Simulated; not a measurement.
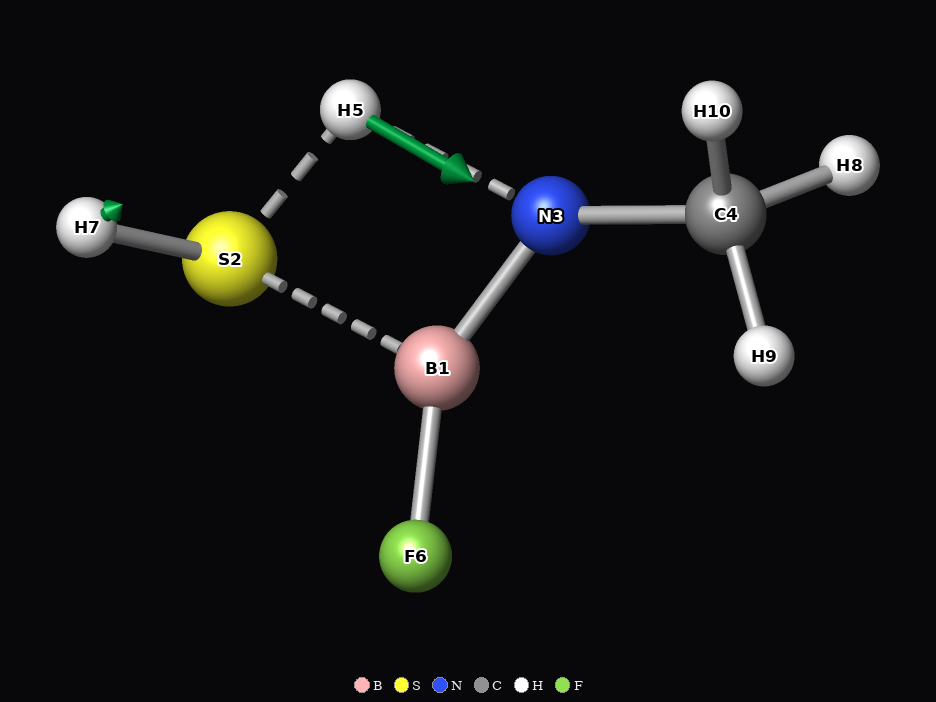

The arrows show one normal mode. Broken sticks mark bonds that form or break. Harmonic vibrations computed with RKS PBE0-D4/def2-TZVP at a stationary point of the same level. It is a saddle point of order 1.

Question: Estimate its harmonic wavenumber.

Answer: 490i cm⁻¹; it is mode 1 of 24 counted from the lowest. It is the reaction coordinate: S2–H5 forms (1.40 Å), B1–S2 breaks (2.04 Å), N3–H5 breaks (1.85 Å), or the reverse.

Timing: the PBE0-D4/def2-TZVP vibrational analysis behind this (10 atoms in its input) took 1.8 min on 4 threads of Arm Neoverse V1. The host was shared with other jobs. The program was a development build.
